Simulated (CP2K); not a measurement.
# 2-methylpyridine: bond lengths and angles

2-methylpyridine (C₆H₇N), its geometry optimised with PBE in CP2K. Hydrogen atoms carry no label.

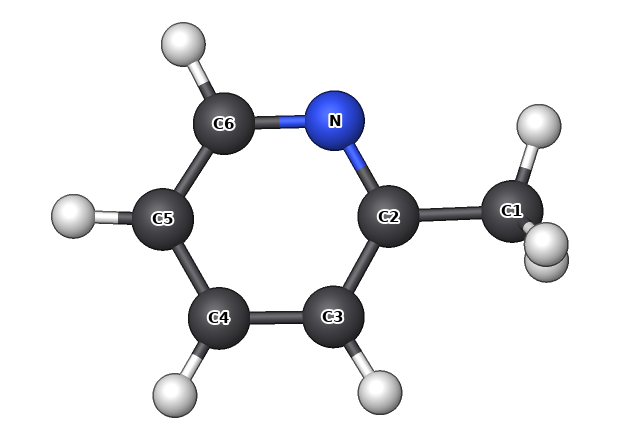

All atoms other than hydrogen lie in one plane, to within 0.01 Å. Among the bonds without hydrogen the shortest is a C–N bond with 1.346 Å, the longest a C–C bond with 1.507 Å.

| bond | length (Å) |
| --- | --- |
| C1–C2 | 1.507 |
| C2–C3 | 1.406 |
| C2–N | 1.349 |
| C3–C4 | 1.392 |
| C4–C5 | 1.397 |
| C5–C6 | 1.395 |
| C6–N | 1.346 |

```
   angle  degrees
C1–C2–C3    121.0
 C1–C2–N    117.0
 C3–C2–N    122.0
C2–C3–C4    119.5
C3–C4–C5    118.7
C4–C5–C6    118.0
 C5–C6–N    124.0
 C2–N–C6    117.8
```

Measured cost: 5.1 min on 2 threads of Intel Xeon Platinum 8488C (Sapphire Rapids), shared host (CP2K, relaxation, PBE, C6H7N, 14 atoms, basis TZV2P-MOLOPT).
